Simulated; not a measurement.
## Single-point calculation of Cd₂Si₂₂O₄₈ (part 1 of 2)

The run: single-point calculation of Cd₂Si₂₂O₄₈ (defect cell, 72 atoms in the cell). Method and program: DFT, r2SCAN, PAW, plane waves.

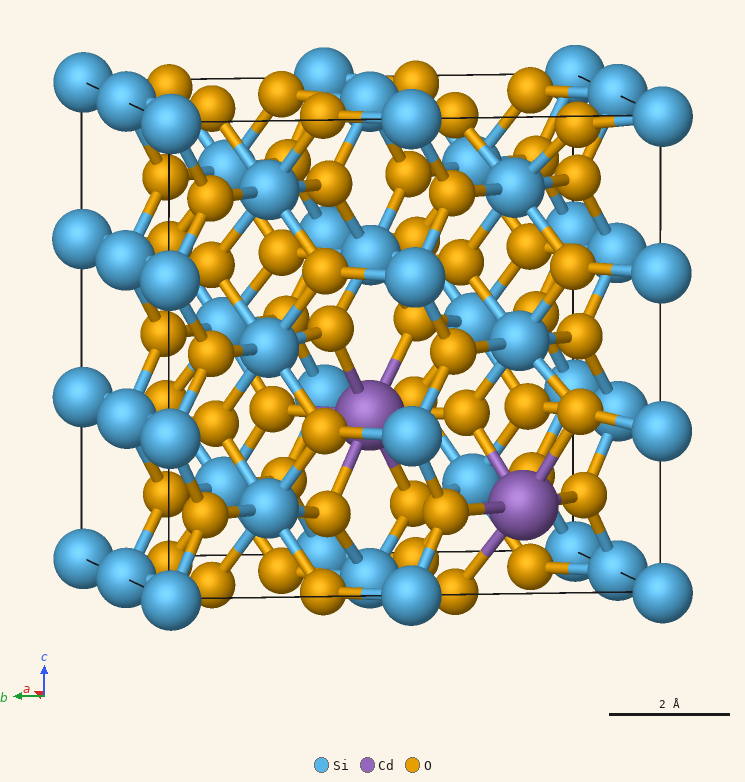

**Figure 1.** The structure as given in the input (ball-and-stick view of the cell of the calculation, seen at an oblique angle).

The input
```yaml
crystal:
  lattice:
    - [8.388693, 0.000000, 0.000000]
    - [0.000000, 8.388693, 0.000000]
    - [0.000000, 0.000000, 8.035643]
  atoms:
    - { symbol: Si, position: [0.997079, 0.996158, 0.996889] }
    - { symbol: Si, position: [0.998283, 0.997366, 0.336327] }
    - { symbol: Si, position: [0.999207, 0.998298, 0.668024] }
    - { symbol: Si, position: [0.997314, 0.507255, 0.999536] }
    - { symbol: Si, position: [0.996297, 0.506131, 0.334064] }
    - { symbol: Si, position: [0.000255, 0.499039, 0.666892] }
    - { symbol: Si, position: [0.508183, 0.996405, 0.999539] }
    - { symbol: Si, position: [0.507048, 0.995397, 0.334066] }
    - { symbol: Si, position: [0.499941, 0.999361, 0.666887] }
    - { symbol: Si, position: [0.502445, 0.501526, 0.991924] }
    - { symbol: Si, position: [0.500922, 0.500021, 0.670233] }
    - { symbol: Si, position: [0.244221, 0.243338, 0.508553] }
    - { symbol: Si, position: [0.252626, 0.251704, 0.829499] }
    - { symbol: Si, position: [0.249329, 0.752545, 0.164407] }
    - { symbol: Si, position: [0.248404, 0.752506, 0.501905] }
    - { symbol: Si, position: [0.250543, 0.751377, 0.832701] }
    - { symbol: Si, position: [0.753454, 0.248413, 0.164411] }
    - { symbol: Si, position: [0.753419, 0.247503, 0.501910] }
    - { symbol: Si, position: [0.752307, 0.249632, 0.832700] }
    - { symbol: Si, position: [0.754978, 0.754061, 0.165406] }
    - { symbol: Si, position: [0.755578, 0.754687, 0.500809] }
    - { symbol: Si, position: [0.749630, 0.748697, 0.831418] }
    - { symbol: Cd, position: [0.502583, 0.501676, 0.333662] }
    - { symbol: Cd, position: [0.237587, 0.236685, 0.164185] }
    - { symbol: O, position: [0.143210, 0.142306, 0.969472] }
    - { symbol: O, position: [0.139192, 0.138286, 0.367286] }
    - { symbol: O, position: [0.151541, 0.150632, 0.670674] }
    - { symbol: O, position: [0.147784, 0.659864, 0.996238] }
    - { symbol: O, position: [0.154097, 0.655740, 0.333424] }
    - { symbol: O, position: [0.150150, 0.654863, 0.669226] }
    - { symbol: O, position: [0.660793, 0.146865, 0.996231] }
    - { symbol: O, position: [0.656629, 0.153219, 0.333436] }
    - { symbol: O, position: [0.655773, 0.149258, 0.669228] }
    - { symbol: O, position: [0.655376, 0.654489, 0.996625] }
    - { symbol: O, position: [0.670610, 0.669739, 0.334706] }
    - { symbol: O, position: [0.654717, 0.653813, 0.664237] }
    - { symbol: O, position: [0.355445, 0.354454, 0.974036] }
    - { symbol: O, position: [0.335623, 0.334751, 0.350899] }
    - { symbol: O, position: [0.345593, 0.344676, 0.665990] }
    - { symbol: O, position: [0.346891, 0.850698, 0.996524] }
    - { symbol: O, position: [0.351516, 0.842259, 0.334723] }
    - { symbol: O, position: [0.344706, 0.852018, 0.668707] }
    - { symbol: O, position: [0.851613, 0.345966, 0.996525] }
    - { symbol: O, position: [0.843179, 0.350603, 0.334726] }
    - { symbol: O, position: [0.852927, 0.343808, 0.668711] }
    - { symbol: O, position: [0.849269, 0.848357, 0.996951] }
    - { symbol: O, position: [0.854969, 0.854042, 0.333755] }
    - { symbol: O, position: [0.848091, 0.847182, 0.668051] }
    - { symbol: O, position: [0.081398, 0.422447, 0.166623] }
    - { symbol: O, position: [0.093605, 0.404752, 0.501859] }
    - { symbol: O, position: [0.097031, 0.406589, 0.833998] }
    - { symbol: O, position: [0.101173, 0.907874, 0.165808] }
    - { symbol: O, position: [0.094403, 0.897345, 0.504615] }
    - { symbol: O, position: [0.094229, 0.898707, 0.830824] }
    - { symbol: O, position: [0.608031, 0.395058, 0.137607] }
    - { symbol: O, position: [0.602612, 0.388480, 0.527094] }
    - { symbol: O, position: [0.602952, 0.405091, 0.829794] }
    - { symbol: O, position: [0.607683, 0.897405, 0.164877] }
    - { symbol: O, position: [0.601513, 0.903782, 0.502458] }
    - { symbol: O, position: [0.598888, 0.900258, 0.831209] }
    - { symbol: O, position: [0.423347, 0.080499, 0.166622] }
    - { symbol: O, position: [0.405669, 0.092722, 0.501855] }
    - { symbol: O, position: [0.407486, 0.096116, 0.834008] }
    - { symbol: O, position: [0.395923, 0.607064, 0.137611] }
    - { symbol: O, position: [0.389355, 0.601684, 0.527108] }
    - { symbol: O, position: [0.405979, 0.602022, 0.829803] }
    - { symbol: O, position: [0.908787, 0.100258, 0.165814] }
    - { symbol: O, position: [0.898257, 0.093502, 0.504617] }
    - { symbol: O, position: [0.899602, 0.093295, 0.830815] }
    - { symbol: O, position: [0.898296, 0.606758, 0.164870] }
    - { symbol: O, position: [0.904673, 0.600599, 0.502450] }
    - { symbol: O, position: [0.901153, 0.597970, 0.831222] }
  symmetry: { detect: false }
kpoints:
  mp_grid: { grid: [1, 1, 1], shift: [0.25, 0.25, 0.25] }
hamiltonian:
  xc: r2scan
scf:
  occupations: { method: fermi_dirac, width: 0.01 }
output:
  forces: true
  eigenvalues: true
  populations: true
  eigenstates: { kpoints: [[0.25, 0.25, 0.25]], e_range: [-6.0, 6.0], localisation: true }
```

Machine: 8 threads of AMD EPYC, 14 GiB of memory available, shared host.

Launch command:
```bash
dft run in.yaml --threads 8 --pin off --max-ram 13300MiB --runs-dir r --events-out ev --progress --plain
```

Log
```
Pseudopotentials: kind: paw
Functional definition: r2SCAN
  parameter k0 = 0.174
  parameter k1 = 0.065
  parameter a1 = 4.9479
  exchange = r2scan_x(k0 = k0, k1 = k1, a1 = a1)
  correlation = r2scan_c
Crystal: 72 atoms, lattice volume = 565.470 Å³
Basis set: ecut = 500 eV, 14353 PW (Γ), exchange–correlation on 256×256×240 points (64 copies of the dense FFT grid, shifted against one another)
Bands: 280, of which v1, the nominal top of the filled ones, is band 208 counted from 1 (207 counted from 0)
Symmetry: 1 space group operations
k-points: 1
Non-local potential: Si, projectors of the file, l = 0: 2, l = 1: 2, l = 2: 2
Non-local potential: Cd, projectors of the file, l = 0: 3, l = 1: 2, l = 2: 2, l = 3: 1
Non-local potential: O, projectors of the file, l = 0: 2, l = 1: 2, l = 2: 1
PAW form: soft (Blöchl's): semilocal exchange-correlation on the pseudo side does not see the compensation charge
PAW frozen core: Si, regenerated for the run's functional (the file was generated under x = pbe(κ = 0.804, μ = 0.2195149727645171), c = pbe(β = 0.06672455060314922))
PAW frozen core: Cd, regenerated for the run's functional (the file was generated under x = pbe(κ = 0.804, μ = 0.2195149727645171), c = pbe(β = 0.06672455060314922))
PAW frozen core: O, regenerated for the run's functional (the file was generated under x = pbe(κ = 0.804, μ = 0.2195149727645171), c = pbe(β = 0.06672455060314922))
PAW one-centre angular grid: Si, 302 points (default); XC on 160 Gauss nodes
PAW one-centre angular grid: Cd, 590 points (default); XC on 160 Gauss nodes
PAW one-centre angular grid: O, 302 points (default); XC on 160 Gauss nodes
Initial density: superposition of atomic densities (neutral atoms: chi_scale 0, normalization atom), corrected by the library's trained network
Initial wavefunctions: pseudopotential atomic-orbital guess
Functional: x = r2scan, c = r2scan; τ floored in thin density (d = 2e-4 eV/Å³)
SCF iter   1: F=—  HF=-57944.752431 eV  |F-HF|=—  |Δ(HF+E_count)|=         —  Δρ=2.42e-2  dr2=4.08e0  dr2_τ=6.48e0  ethr=1.77e-3  ⟨swp⟩=7.0  Hψ=1373  notcnv=0  defer=42
preconditioner: auto → Resta (q_TF=auto, 2.592 Å⁻¹)  ε∞=3.5  [insulator: Δε(μ)=0.505 eV  Ē_g=19.897 eV  σ=0.010 eV  W_gap=1.00  n_scr=170 (ndim 8)  ℏωp=31.2 eV  f_vac=0.000  D(μ)=0.00/eV (n_scr^D=0)  ε∞_Penn≈3.5]
SCF iter   2: F=—  HF=-57948.024835 eV  |F-HF|=—  |Δ(HF+E_count)|=    3.27e0  Δρ=2.44e-2  dr2=4.69e0  dr2_τ=3.11e-1  ethr=9.81e-4  ⟨swp⟩=2.0  Hψ=464  notcnv=0  defer=66
SCF iter   3: F=—  HF=-57947.729718 eV  |F-HF|=—  |Δ(HF+E_count)|=   2.95e-1  Δρ=1.28e-2  dr2=1.21e0  dr2_τ=5.87e-2  ethr=9.81e-4  ⟨swp⟩=2.0  Hψ=235  notcnv=0  defer=66
SCF iter   4: F=—  HF=-57947.627519 eV  |F-HF|=—  |Δ(HF+E_count)|=   1.02e-1  Δρ=4.78e-3  dr2=7.79e-2  dr2_τ=7.02e-3  ethr=2.92e-4  ⟨swp⟩=2.0  Hψ=328  notcnv=0  defer=66
SCF iter   5: F=—  HF=-57947.618002 eV  |F-HF|=—  |Δ(HF+E_count)|=   9.52e-3  Δρ=1.96e-3  dr2=1.67e-2  dr2_τ=2.48e-3  ethr=1.87e-5  ⟨swp⟩=3.0  Hψ=348  notcnv=0  defer=66
SCF iter   6: F=—  HF=-57947.616000 eV  |F-HF|=—  |Δ(HF+E_count)|=   2.00e-3  Δρ=6.77e-4  dr2=1.93e-3  dr2_τ=3.11e-4  ethr=4.00e-6  ⟨swp⟩=3.0  Hψ=427  notcnv=0  defer=66
SCF iter   7: F=—  HF=-57947.615873 eV  |F-HF|=—  |Δ(HF+E_count)|=   1.27e-4  Δρ=3.50e-4  dr2=5.51e-4  dr2_τ=9.39e-5  ethr=4.63e-7  ⟨swp⟩=2.0  Hψ=327  notcnv=0  defer=66
SCF iter   8: F=—  HF=-57947.615836 eV  |F-HF|=—  |Δ(HF+E_count)|=   3.74e-5  Δρ=1.49e-4  dr2=8.31e-5  dr2_τ=8.08e-6  ethr=1.32e-7  ⟨swp⟩=3.0  Hψ=408  notcnv=0  defer=66
SCF iter   9: F=—  HF=-57947.616655 eV  |F-HF|=—  |Δ(HF+E_count)|=   8.19e-4  Δρ=1.12e-4  dr2=8.56e-5  dr2_τ=5.55e-6  ethr=2.00e-8  ⟨swp⟩=3.0  Hψ=519  notcnv=0  defer=66
SCF iter  10: F=—  HF=-57947.616649 eV  |F-HF|=—  |Δ(HF+E_count)|=   5.95e-6  Δρ=4.03e-5  dr2=1.11e-5  dr2_τ=3.71e-7  ethr=2.00e-8  ⟨swp⟩=1.0  Hψ=214  notcnv=0  defer=66
SCF iter  11: F=—  HF=-57947.616649 eV  |F-HF|=—  |Δ(HF+E_count)|=   4.38e-7  Δρ=1.02e-5  dr2=6.00e-7  dr2_τ=4.93e-8  ethr=2.66e-9  ⟨swp⟩=2.0  Hψ=215  notcnv=0  defer=66
SCF iter  12: F=—  HF=-57947.616649 eV  |F-HF|=—  |Δ(HF+E_count)|=   7.64e-8  Δρ=6.26e-6  dr2=3.39e-7  dr2_τ=1.82e-8  ethr=1.44e-10  ⟨swp⟩=2.0  Hψ=304  notcnv=0  defer=66
SCF iter  13: F=-57947.616649 eV  HF=-57947.616649 eV  |F-HF|=1.57e-9  |Δ(HF+E_count)|=   1.48e-8  Δρ=1.62e-6  dr2=1.12e-8  dr2_τ=1.55e-9  ethr=2.40e-11  ⟨swp⟩=18.0  Hψ=1763  notcnv=0
SCF 1 converged in 13 iterations: F = -57947.616649 eV  dr2 = 1.12e-8
  greatest PAW one-centre occupation: 1.002 electrons in one spin orbital (limit 2), on the Cd atom at site 22 (counted from 0), in its partial waves of l = 1
```

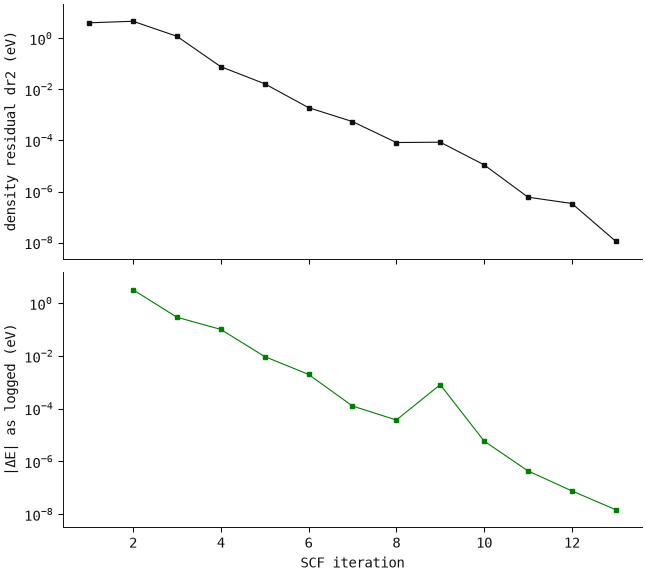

**Figure 2.** Convergence of the self-consistent field: density residual dr2 and size of the energy change against the SCF iteration. The residual falls almost steadily, with no more than small rises.

```
NSCF: frozen V_eff on 1 k-points
SCF converged after 13 iterations
Free energy (F): -57947.616649 eV
Harris-Foulkes:  -57947.616649 eV  (|F-HF|=1.57e-9)
Internal energy: -57947.616645 eV  (E = F + TS)
E sigma→0 (E₀):  -57947.616647 eV
Entropy (-TS):   -0.000004 eV (-0.000 meV/atom)
Fermi energy:    10.388444 eV
--- Per-component energies (eV) ---
  E_band       = -259.536262
  E_kinetic    = 10787.579155
  E_local      = -22359.042679  (includes V_loc(G=0)·N_el)
  E_nonlocal   = 2824.710623
  E_hartree    = 8944.595343
  E_xc         = -5087.636645
  E_vxc        = -6802.130669  (∫ρ·V_xc dr)
  E_paw        = -27368.144646  (= ΣΔE_a)
  E_vpaw       = -3012.145200  (= ΣTr[D̂ρ^β])
  E_aug_tail   = 0.052644  (compensation charges beyond the density's cutoff)
  E_vtau       = 412.250783  (kinetic-family band-sum trace: ∫τ·v_τ [+ j·A + Jᵃ·Aᵃ] dr)
  E_ewald      = -25685.386209
  E_core_change = -4.344231  (= ΣΔE_core)
  E_smearing   = -0.000004  (= −TS)
  E_closure    = -0.000000  (closes the sum)
  Σ components = -57947.616649   (vs F -57947.616649, Δ=0.00e0)
```

Run time: the r2SCAN single point behind this (72 atoms in its input) took 36 s of wall time on 8 threads of AMD EPYC 7R43. The machine was shared, so the time is rough. The program was a development build.
